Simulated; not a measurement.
**Molecular dynamics, with input and output: C3H12GaSi**

C3H12GaSi, multiplicity 2, set up with UKS PBE0-D4/def2-SVP.

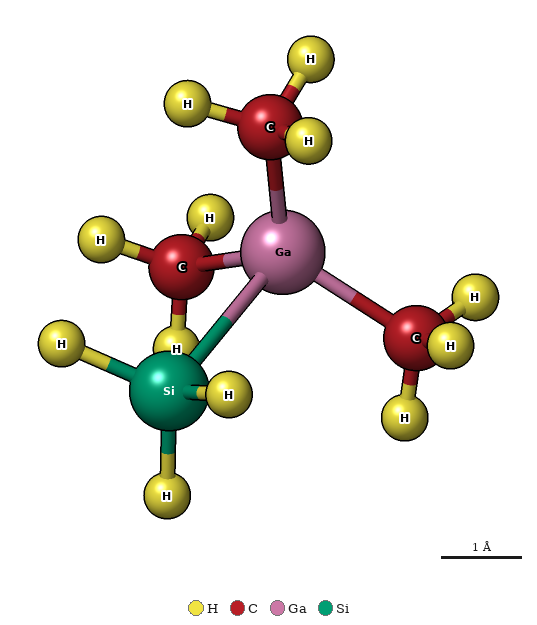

The starting structure (ball-and-stick view, seen at a tilt). Sticks mark near contacts.

**Input file**
```yaml
crystal:
  periodic: [false, false, false]
  atoms:
    - {symbol: H, position_ang: [-1.588376, 2.011631, 0.501237]}
    - {symbol: C, position_ang: [-0.643878, 1.761260, 0.988618]}
    - {symbol: Ga, position_ang: [0.407146, 0.418850, -0.037028]}
    - {symbol: C, position_ang: [1.824024, -0.624769, 0.890706]}
    - {symbol: C, position_ang: [0.382324, 0.474263, -2.026122]}
    - {symbol: Si, position_ang: [-1.541968, -1.590149, 0.145800]}
    - {symbol: H, position_ang: [-0.054620, 2.683250, 1.051852]}
    - {symbol: H, position_ang: [-0.849310, 1.436218, 2.010618]}
    - {symbol: H, position_ang: [2.082980, -1.541209, 0.356538]}
    - {symbol: H, position_ang: [2.729086, -0.008622, 0.939568]}
    - {symbol: H, position_ang: [1.548947, -0.879842, 1.916168]}
    - {symbol: H, position_ang: [-0.593210, 0.762608, -2.422844]}
    - {symbol: H, position_ang: [1.105297, 1.228745, -2.356787]}
    - {symbol: H, position_ang: [0.678148, -0.477041, -2.473076]}
    - {symbol: H, position_ang: [-1.747706, -1.840123, 1.593333]}
    - {symbol: H, position_ang: [-0.986419, -2.768998, -0.562503]}
    - {symbol: H, position_ang: [-2.752665, -1.046071, -0.516077]}
basis:
  gaussian: {orbitals: def2-SVP}
magnetization: {spin_polarized: true, initial_magnetization: 1}
hamiltonian: {xc: pbe0, dispersion: d4}
md: {n_steps: 30, timestep: 0.5, temperature: 500, ensemble: nve, seed: 379, dt: 10, initial_velocities: maxwell_boltzmann}
```

Hardware: 4 CPU threads and a GPU, shared host.

Command:
```bash
dft run in.yaml --threads 4 --pin off --events-out ev --progress --plain --max-ram 66560MiB --backend cuda --devices 0, --max-vram 37GiB
```

**Log**
```
Error: YAML parse error: error: line 25 column 78: unknown field `dt`, expected one of timestep, n_steps, ensemble, temperature, temperature_schedule, friction, pressure, stress_2d, fix_cell, beads, quantum_up_to, nose_hoover, initial_velocities, initial_site_velocities, seed, constraints, density_extrapolation, masses
  --> <input>:25:66
   |
23 | …: {spin_polarized: true, initial_magnetization: 1}
24 | …{xc: pbe0, dispersion: d4}
25 | … 30, timestep: 0.5, temperature: 500, ensemble: nve, seed: 379, dt: 10, initial_velocities: maxwell_boltzmann}
   |                                                                  ^ unknown field `dt`, expected one of timestep, n_steps, ensemble, temperature, temperature_schedule, friction, pressure, stress_2d, fix_cell, beads, quantum_up_to, nose_hoover, initial_velocities, initial_site_velocities, seed, constraints, density_extrapolation, masses
```

**What the run reported**

| quantity | value |
| --- | --- |
| outcome | refused by the program |

The input was spoiled on purpose: misspelt key. The program refused the input: “YAML parse error: error: line 25 column 78: unknown field `dt`, expected one of timestep, n_steps, ensemble, temperature, temperature_schedule, friction, pressure, stress_2d, fix_cell, beads, quantum_up_to, nose_hoover, initial_velocities, initial_site_velocities, seed, constraints, density_extrapolation, masses --> …”

Run time: the run behind this (17 atoms in its input) lasted 0.05 s of wall time on one NVIDIA H100 GPU, with 4 threads of AMD EPYC 7R13. The machine and GPU were shared with other jobs. The program was a development build.
